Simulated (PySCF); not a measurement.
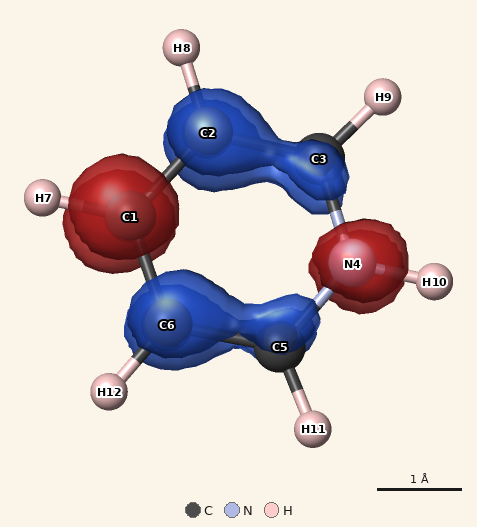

C5H6N, charge +1, SMILES `c1cc[nH+]cc1`. Unrelaxed difference density of S₁ less the ground state (full linear response singlet states), ±0.03 e/Å³; red: gain, blue: loss.

Computed with PySCF, LC-wPBE/cc-pVDZ, geometry: GFN2-xTB. No frequency check shows the geometry to be a minimum. Without diffuse functions Rydberg states are missing, so the states' numbers hold for this basis only.

Geometry (Å), atoms numbered from 1:

```
C1       1.4154   -0.0065    0.0000
C2       0.7079   -1.2046    0.0000
C3      -0.6722   -1.1690    0.0000
N4      -1.3093    0.0060    0.0000
C5      -0.6610    1.1754    0.0000
C6       0.7194    1.1978    0.0000
H7       2.4949   -0.0115    0.0000
H8       1.2212   -2.1531    0.0000
H9      -1.2710   -2.0681    0.0000
H10     -2.3281    0.0106    0.0000
H11     -1.2511    2.0802    0.0000
H12      1.2418    2.1413    0.0000
```

Q: How does the charge move on excitation?

A: 0.38 e is displaced in all, of which about 0.3 e passes between atoms: C2 and C6 (0.09 e each) and C3 and C5 (0.05 e each) lose electrons and C1 (0.16 e) and N4 (0.09 e) gain them. The state: 5.62 eV (221 nm), f = 0.102 (bright), π → π*; the leading pair carries 86 %; hole on C3 and C5 (20 % each), C2 and C6 (19 % each) and N4 (7 %), electron on C1 (23 %), N4 (16 %) and C3 and C5 (16 % each); their centroids lie 0.1 Å apart.

Run time: 8.6 min on 1 thread of Arm Neoverse V2, on a shared host, peak memory 0.7 GiB.
